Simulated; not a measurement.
System: Nb₃O, space group Pm-3n (No. 223) (cell built by us, not taken from a database).

The given structure:
```xyz
8
Lattice="4.9807 0.0000 0.0000 0.0000 4.9807 0.0000 0.0000 0.0000 4.9807" Properties=species:S:1:pos:R:3 pbc="T T T"
Nb    1.2452    0.0000    2.4903
Nb    2.4903    3.7355    0.0000
Nb    3.7355    0.0000    2.4903
Nb    2.4903    1.2452    0.0000
Nb    0.0000    2.4903    3.7355
Nb    0.0000    2.4903    1.2452
O     0.0000    0.0000    0.0000
O     2.4903    2.4903    2.4903
```

How it was computed, with an electronic-structure code: elastic stress-strain coefficients at zero temperature from small strains of the given cell, Voigt order xx yy zz yz xz xy, Cartesian axes of the cell vectors; plane waves with PAW datasets, Γ-centred k mesh. Level: PBE, no spin polarisation.

wave cutoff 420 eV; k mesh 8×8×8; occupations Fermi–Dirac; smearing width 0.15 eV; ions relaxed; strain amplitude 0.005.

What does the calculation give for the Young's modulus as a surface whose radius and colour give its value in each direction?

Over all directions E runs from 40 to 172 GPa, a ratio of 4.3, a strong anisotropy. E is 172 GPa along x, y and z alike, and 40 GPa along the body diagonal x + y + z. The Hill averages are K = 155 GPa and G = 27 GPa, Poisson's ratio 0.42; K/G = 5.69.

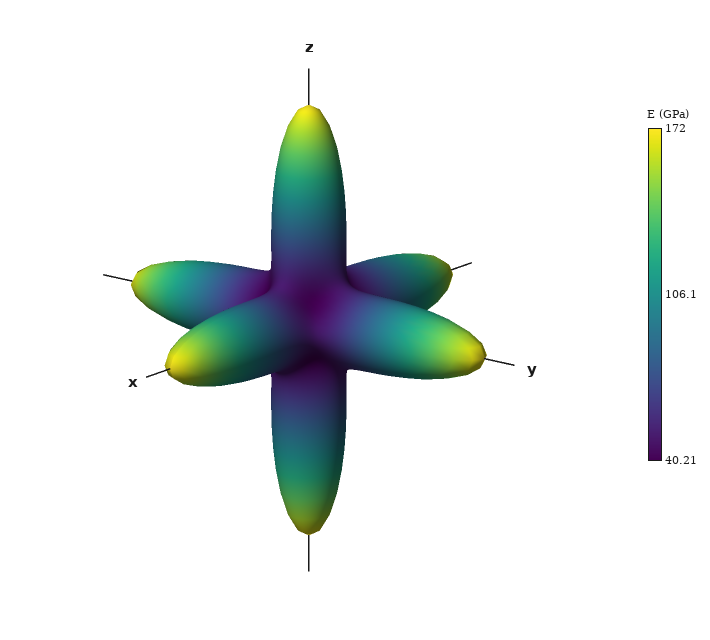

Caveats: cell is a saddle point at the zone centre; metal sensitive to the k mesh; no spin polarisation, a magnetic state may lie lower.

Cost: the PBE elastic-constant run behind this (8 atoms in its input) took 5.3 min of wall time on 2 threads of Arm Neoverse V2, with a peak memory of 0.85 GiB. Launch command: `dft run input.yaml --threads 2 --pin off --max-ram 6144MiB --backend cpu --events-out ev --progress --plain --runs-dir out`. The host was shared, and the program was a development build.
